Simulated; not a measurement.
Geometry relaxation of C₃H₉In

- system: C₃H₉In
- method: B3LYP/def2-SVP, RKS, core potentials def2-SVP

The geometry comes from this level: PBE0-D4/def2-TZVP. Figures and captions count atoms from 1; the log counts them from 0 in places.

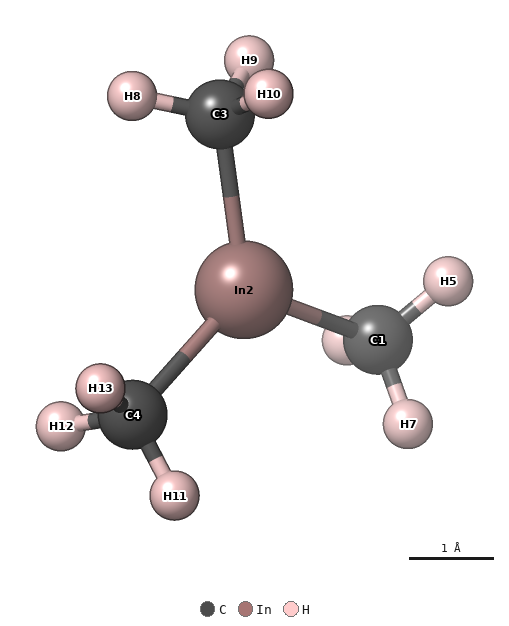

Figure 1. The input geometry (ball-and-stick view, seen at a tilt; atoms are numbered from 1 in the order of the input). Sticks mark near contacts. Bond lengths as drawn: C–H 1.09 Å and C–In 2.16 Å.

### Key numbers

| quantity | value |
| --- | --- |
| outcome | converged |
| total energy | −309.825511 hartree |
| basis functions | 113 |
| largest force | 0.002 eV/Å |
| SCF solution under orbital rotations | stable |
| dipole moment | 0.02 D |
| hardware | 1 thread of Arm Neoverse V2, 112 GiB of memory available, shared host |
| wall time | 36 s |
| peak memory | 0.27 GiB |

### The input
```yaml
crystal:
  periodic: [false, false, false]
  atoms:
    - {symbol: C, position_ang: [-0.506200, 1.897900, -0.902800]}
    - {symbol: In, position_ang: [0.007900, -0.003300, -0.006900]}
    - {symbol: C, position_ang: [1.475300, -0.088600, 1.581000]}
    - {symbol: C, position_ang: [-0.956600, -1.818200, -0.683200]}
    - {symbol: H, position_ang: [0.329400, 2.598000, -0.853700]}
    - {symbol: H, position_ang: [-1.344900, 2.339400, -0.357000]}
    - {symbol: H, position_ang: [-0.811500, 1.777000, -1.943300]}
    - {symbol: H, position_ang: [1.276400, -0.918200, 2.261200]}
    - {symbol: H, position_ang: [1.500700, 0.842500, 2.149300]}
    - {symbol: H, position_ang: [2.467200, -0.242700, 1.146600]}
    - {symbol: H, position_ang: [-1.254700, -1.743900, -1.730100]}
    - {symbol: H, position_ang: [-1.858700, -1.990800, -0.089300]}
    - {symbol: H, position_ang: [-0.304000, -2.683700, -0.557100]}
basis:
  gaussian:
    orbitals: def2-SVP
hamiltonian:
  xc: {name: B3LYP}
relax: {}
```

Run as:
```bash
dft run job.yaml --threads 1 --pin off --max-ram 3480MiB --events-out events.jsonl --progress --plain --runs-dir runs
```

### Log
```
The last accepted step is kept in runs//last_step.txt (removed where the run ends without a failure and the disk answers)
Functional definition: B3LYP
  name "B3LYP"
  parameter a0 = 0.2
  parameter ax = 0.72
  parameter ac = 0.81
  exchange = (1 - a0 - ax)*slater_x + ax*b88_x + a0*exact_x
  correlation = (1 - ac)*vwn_rpa_c + ac*lyp_c
1349 factors; integrals over basis functions are off by at most 3.2e-4 eV
mean field evaluation 1: about -8414.2621 eV, gradient 8.1e1 eV
mean field evaluation 2: about -8404.8006 eV, gradient 9.5e1 eV
mean field evaluation 4: about -8430.7304 eV, gradient 1.1e0 eV
mean field evaluation 8: about -8430.7468 eV, gradient 2.1e-2 eV
mean field -8430.74676325 eV, -309.8242289839 hartree, gradient 8.5e-6 eV, S^2 0.000000; 0 other end points of the search recorded, 0 dependent functions left out
the calculation of the forces begins
reference -8430.74704168 eV, -309.8242392163 hartree; 24, 24 occupied and 89, 89 virtual orbitals, 1349 factors
relax step   1: F+E_penalty+E_count = -8430.74676325 eV  Δ(F+E_penalty+E_count) = +0.000e0 eV  max|allowed force component| = 3.153e-1 eV/Å  Δτ_max = 0.0000 Å  (23 SCF iters, accepted)
these checks for a lower state are left out or cut short: starts, cluster_reference, orbital_swaps, neighbouring_geometries, increment
1349 factors; integrals over basis functions are off by at most 3.4e-4 eV
mean field evaluation 16: about -8430.7670 eV, gradient 1.8e-2 eV
mean field -8430.77969678 eV, -309.8254392691 hartree, gradient 5.7e-5 eV, S^2 0.000000; 0 other end points of the search recorded, 0 dependent functions left out
the calculation of the forces begins
reference -8430.77997748 eV, -309.8254495846 hartree; 24, 24 occupied and 89, 89 virtual orbitals, 1349 factors
relax step   2: F+E_penalty+E_count = -8430.77969678 eV  Δ(F+E_penalty+E_count) = -3.293e-2 eV  max|allowed force component| = 8.251e-2 eV/Å  Δτ_max = 0.0458 Å  (23 SCF iters, accepted)
these checks for a lower state are left out or cut short: starts, cluster_reference, orbital_swaps, neighbouring_geometries, increment
1349 factors; integrals over basis functions are off by at most 3.4e-4 eV
mean field -8430.78128090 eV, -309.8254974844 hartree, gradient 8.9e-6 eV, S^2 0.000000; 0 other end points of the search recorded, 0 dependent functions left out
the calculation of the forces begins
reference -8430.78156138 eV, -309.8255077916 hartree; 24, 24 occupied and 89, 89 virtual orbitals, 1349 factors
relax step   3: F+E_penalty+E_count = -8430.78128090 eV  Δ(F+E_penalty+E_count) = -1.584e-3 eV  max|allowed force component| = 1.331e-2 eV/Å  Δτ_max = 0.0121 Å  (22 SCF iters, accepted)
these checks for a lower state are left out or cut short: starts, cluster_reference, orbital_swaps, neighbouring_geometries, increment
1349 factors; integrals over basis functions are off by at most 3.4e-4 eV
mean field -8430.78134054 eV, -309.8254996759 hartree, gradient 2.1e-5 eV, S^2 0.000000; 0 other end points of the search recorded, 0 dependent functions left out
the calculation of the forces begins
reference -8430.78162100 eV, -309.8255099826 hartree; 24, 24 occupied and 89, 89 virtual orbitals, 1349 factors
relax step   4: F+E_penalty+E_count = -8430.78134054 eV  Δ(F+E_penalty+E_count) = -5.963e-5 eV  max|allowed force component| = 1.185e-2 eV/Å  Δτ_max = 0.0052 Å  (21 SCF iters, accepted)
these checks for a lower state are left out or cut short: starts, cluster_reference, orbital_swaps, neighbouring_geometries, increment
1349 factors; integrals over basis functions are off by at most 3.4e-4 eV
mean field evaluation 32: about -8430.7685 eV, gradient 1.1e-1 eV
mean field -8430.78136810 eV, -309.8255006887 hartree, gradient 3.8e-5 eV, S^2 0.000000; 0 other end points of the search recorded, 0 dependent functions left out
the calculation of the forces begins
reference -8430.78164854 eV, -309.8255109949 hartree; 24, 24 occupied and 89, 89 virtual orbitals, 1349 factors
relax step   5: F+E_penalty+E_count = -8430.78136810 eV  Δ(F+E_penalty+E_count) = -2.756e-5 eV  max|allowed force component| = 1.898e-3 eV/Å  Δτ_max = 0.0023 Å  (19 SCF iters, accepted)
```

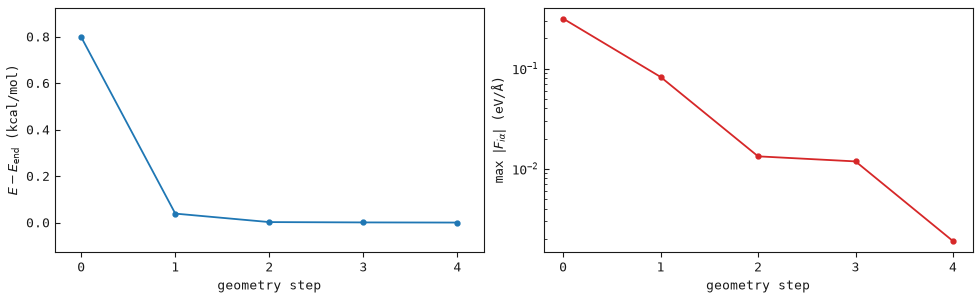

Figure 2. Progress of the relaxation, step by step (the first geometry is step 0 here and step 1 in the log).

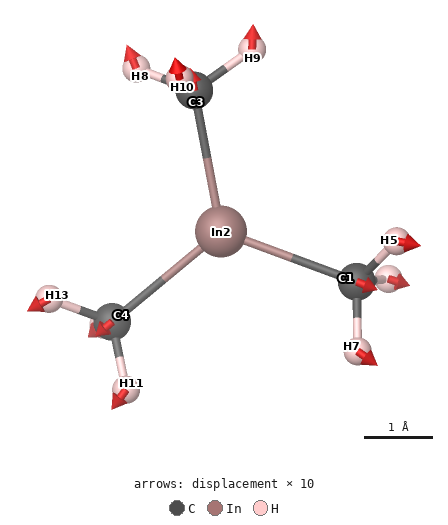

Figure 3. The starting structure with the displacements as red arrows, magnified 10 times (ball-and-stick view, seen at a tilt). The two geometries are laid on each other by the best rigid fit. The largest moves after the best rigid fit, 0.039 Å, are those of H5, H8, H9 and H13. By element the largest moves are H 0.039 Å, C 0.035 Å, In 0.001 Å. Among the contacts that change: C1–In2 2.164 → 2.198 Å, C1–H5 1.091 → 1.101 Å. Over 4 geometry steps the energy falls by 0.80 kcal/mol. The largest force component goes from 0.32 to 0.0019 eV/Å. (Atoms are counted from 1 in the order of the input.)

```
1349 factors; integrals over basis functions are off by at most 3.4e-4 eV
mean field -8430.78136810 eV, -309.8255006887 hartree, gradient 3.8e-5 eV, S^2 0.000000; 1 other end points of the search recorded, 0 dependent functions left out
the calculation of the forces begins
reference -8430.78164854 eV, -309.8255109949 hartree; 24, 24 occupied and 89, 89 virtual orbitals, 1349 factors
Total energy: -8430.78164854 eV, -309.8255109949 hartree
Atom 0 at    -0.514139     1.927645    -0.917675 Å, force    -0.000908     0.001405    -0.000563 eV/Å
Atom 1 at     0.008976    -0.003461    -0.007020 Å, force     0.000114     0.000111     0.000135 eV/Å
Atom 2 at     1.498762    -0.089900     1.607003 Å, force     0.001898     0.000200     0.000927 eV/Å
Atom 3 at    -0.971790    -1.846715    -0.694552 Å, force    -0.001205    -0.000724    -0.000615 eV/Å
Atom 4 at     0.328970     2.633351    -0.868208 Å, force    -0.000103    -0.000752    -0.000246 eV/Å
Atom 5 at    -1.359859     2.369689    -0.364434 Å, force     0.000325    -0.000527     0.000009 eV/Å
Atom 6 at    -0.822435     1.803914    -1.966890 Å, force     0.000518    -0.000016     0.000588 eV/Å
Atom 7 at     1.297412    -0.927308     2.292159 Å, force    -0.000147    -0.000710    -0.000488 eV/Å
Atom 8 at     1.522795     0.849481     2.179856 Å, force     0.000117     0.000416    -0.000578 eV/Å
Atom 9 at     2.497721    -0.244738     1.165501 Å, force    -0.001306     0.000235     0.000657 eV/Å
Atom 10 at    -1.272260    -1.769975    -1.750458 Å, force     0.000357    -0.000275     0.000507 eV/Å
Atom 11 at    -1.880631    -2.017234    -0.093199 Å, force     0.000220     0.000206    -0.000041 eV/Å
Atom 12 at    -0.313222    -2.719350    -0.567383 Å, force     0.000120     0.000432    -0.000291 eV/Å
Dipole moment:    -0.002069     0.000376     0.002434 e Å
```

### Trajectory as extended XYZ (Å, eV, eV/Å), 5 frames, from step=1 to step=5
```
13
Properties=species:S:1:pos:R:3:forces:R:3 step=1 energy=-8430.74676
C    -0.5062    1.8979   -0.9028    0.0029   0.0378  -0.0305
In    0.0079   -0.0033   -0.0069    0.0013   0.0004   0.0014
C     1.4753   -0.0886    1.5810    0.0170   0.0036   0.0439
C    -0.9566   -1.8182   -0.6832   -0.0085  -0.0404  -0.0264
H     0.3294    2.5980   -0.8537    0.2417   0.2178   0.0093
H    -1.3449    2.3394   -0.3570   -0.2471   0.1331   0.1599
H    -0.8115    1.7770   -1.9433   -0.0938  -0.0241  -0.3147
H     1.2764   -0.9182    2.2612   -0.0492  -0.2481   0.2127
H     1.5007    0.8425    2.1493    0.0170   0.2748   0.1782
H     2.4672   -0.2427    1.1466    0.2933  -0.0459  -0.1258
H    -1.2547   -1.7439   -1.7301   -0.0941   0.0103  -0.3153
H    -1.8587   -1.9908   -0.0893   -0.2656  -0.0539   0.1742
H    -0.3040   -2.6837   -0.5571    0.1851  -0.2655   0.0332
13
Properties=species:S:1:pos:R:3:forces:R:3 step=2 energy=-8430.77970
C    -0.5141    1.9313   -0.9204    0.0104  -0.0702   0.0431
In    0.0088   -0.0034   -0.0071    0.0072  -0.0010  -0.0071
C     1.5003   -0.0898    1.6112   -0.0493   0.0024  -0.0674
C    -0.9726   -1.8505   -0.6970    0.0275   0.0699   0.0356
H     0.3235    2.6398   -0.8703    0.0785   0.0352   0.0125
H    -1.3588    2.3712   -0.3686   -0.0645   0.0219   0.0517
H    -0.8228    1.8134   -1.9676   -0.0163  -0.0345  -0.0792
H     1.3045   -0.9250    2.2968   -0.0371  -0.0684   0.0408
H     1.5299    0.8464    2.1844   -0.0186   0.0795   0.0309
H     2.4965   -0.2448    1.1696    0.0698  -0.0120  -0.0484
H    -1.2749   -1.7792   -1.7502   -0.0099   0.0288  -0.0825
H    -1.8800   -2.0195   -0.0973   -0.0661  -0.0004   0.0538
H    -0.3199   -2.7244   -0.5688    0.0684  -0.0511   0.0161
13
Properties=species:S:1:pos:R:3:forces:R:3 step=3 energy=-8430.78128
C    -0.5151    1.9282   -0.9169    0.0057  -0.0066  -0.0013
In    0.0096   -0.0035   -0.0078   -0.0116   0.0015   0.0133
C     1.4996   -0.0901    1.6064   -0.0016   0.0004  -0.0079
C    -0.9727   -1.8469   -0.6937    0.0066   0.0052  -0.0026
H     0.3302    2.6315   -0.8676   -0.0059   0.0033  -0.0050
H    -1.3604    2.3726   -0.3648    0.0054  -0.0067  -0.0014
H    -0.8224    1.8017   -1.9661    0.0001   0.0093   0.0010
H     1.2957   -0.9275    2.2908    0.0045   0.0037   0.0019
H     1.5215    0.8501    2.1781    0.0040  -0.0047   0.0028
H     2.4993   -0.2452    1.1666   -0.0054   0.0010   0.0038
H    -1.2716   -1.7676   -1.7499   -0.0022  -0.0093   0.0021
H    -1.8818   -2.0200   -0.0933    0.0067   0.0051  -0.0022
H    -0.3116   -2.7178   -0.5671   -0.0063  -0.0021  -0.0045
13
Properties=species:S:1:pos:R:3:forces:R:3 step=4 energy=-8430.78134
C    -0.5138    1.9275   -0.9180   -0.0021  -0.0012   0.0040
In    0.0084   -0.0034   -0.0064    0.0106  -0.0014  -0.0118
C     1.4989   -0.0898    1.6070   -0.0050   0.0002   0.0020
C    -0.9715   -1.8467   -0.6951   -0.0015   0.0020   0.0043
H     0.3290    2.6336   -0.8681   -0.0020  -0.0013   0.0006
H    -1.3596    2.3676   -0.3635   -0.0004   0.0058  -0.0037
H    -0.8225    1.8044   -1.9672    0.0003  -0.0009   0.0027
H     1.2967   -0.9273    2.2918    0.0028   0.0020   0.0012
H     1.5226    0.8498    2.1795    0.0016  -0.0024   0.0010
H     2.4979   -0.2449    1.1656   -0.0017   0.0002  -0.0003
H    -1.2725   -1.7706   -1.7509    0.0008   0.0014   0.0027
H    -1.8799   -2.0153   -0.0926   -0.0018  -0.0059  -0.0030
H    -0.3133   -2.7195   -0.5673   -0.0017   0.0015   0.0003
13
Properties=species:S:1:pos:R:3:forces:R:3 step=5 energy=-8430.78137
C    -0.5141    1.9276   -0.9177   -0.0009   0.0014  -0.0006
In    0.0090   -0.0035   -0.0070    0.0001   0.0001   0.0001
C     1.4988   -0.0899    1.6070    0.0019   0.0002   0.0009
C    -0.9718   -1.8467   -0.6946   -0.0012  -0.0007  -0.0006
H     0.3290    2.6334   -0.8682   -0.0001  -0.0008  -0.0002
H    -1.3599    2.3697   -0.3644    0.0003  -0.0005   0.0000
H    -0.8224    1.8039   -1.9669    0.0005   0.0000   0.0006
H     1.2974   -0.9273    2.2922   -0.0001  -0.0007  -0.0005
H     1.5228    0.8495    2.1799    0.0001   0.0004  -0.0006
H     2.4977   -0.2447    1.1655   -0.0013   0.0002   0.0007
H    -1.2723   -1.7700   -1.7505    0.0004  -0.0003   0.0005
H    -1.8806   -2.0172   -0.0932    0.0002   0.0002   0.0000
H    -0.3132   -2.7193   -0.5674    0.0001   0.0004  -0.0003
```

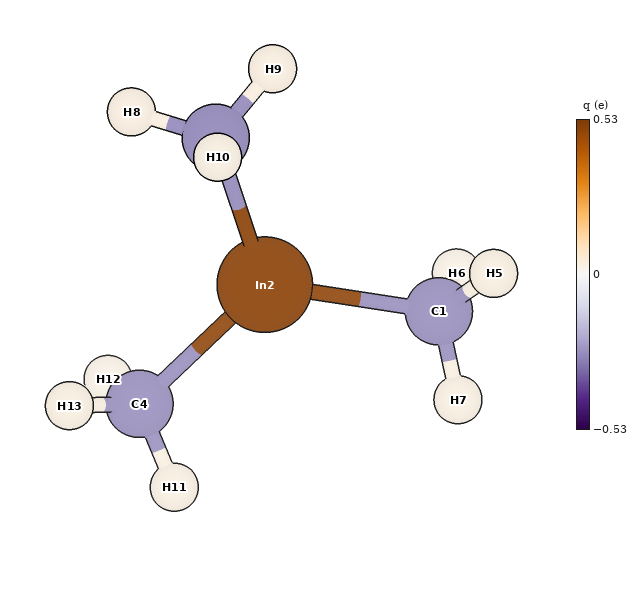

Figure 4. Mulliken charges, as the colour of each atom (ball-and-stick view, seen at a tilt; atoms are numbered from 1 in the order of the input). By element: C −0.27, In +0.50 and H +0.03 to +0.04 e.
